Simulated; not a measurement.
# Transmission over the surface Brillouin zone: Σ5(210) grain boundary in fcc Ag with Co (substitutional)

Electrons pass Σ5(210) grain boundary in fcc Ag with Co (substitutional) along the stacking direction (PBE). Each point is one wave vector in the plane, which is kept on the way through; each spin is counted by itself, at the Fermi level. The mesh has 18 × 18 points. The cell repeats in the plane, so there is one such atom to every 19 Å².

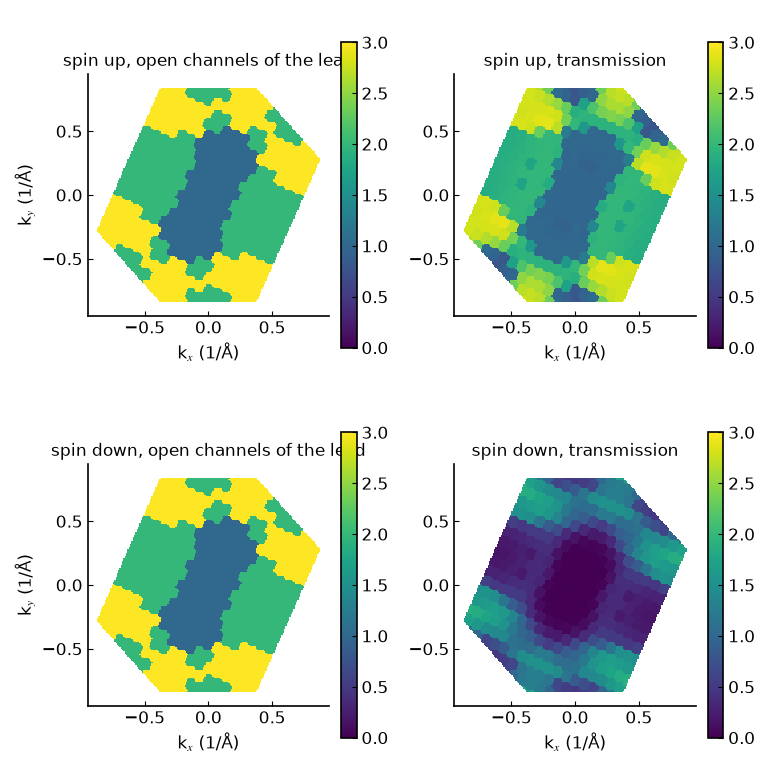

Averaged over the zone for spin up the lead offers 2.15 channels a cell and 1.9 pass, 86 %. Averaged over the zone for spin down the lead offers 2.15 channels a cell and 0.76 passes, 36 %.

Values given without a source come from calculations.

Measured cost: 87 min on 4 threads of Arm Neoverse V1, shared host (SCF and transmission, PBE, spin-polarised, CoAg46, 47 atoms, k-mesh 7×7×1, cutoff 420 eV).
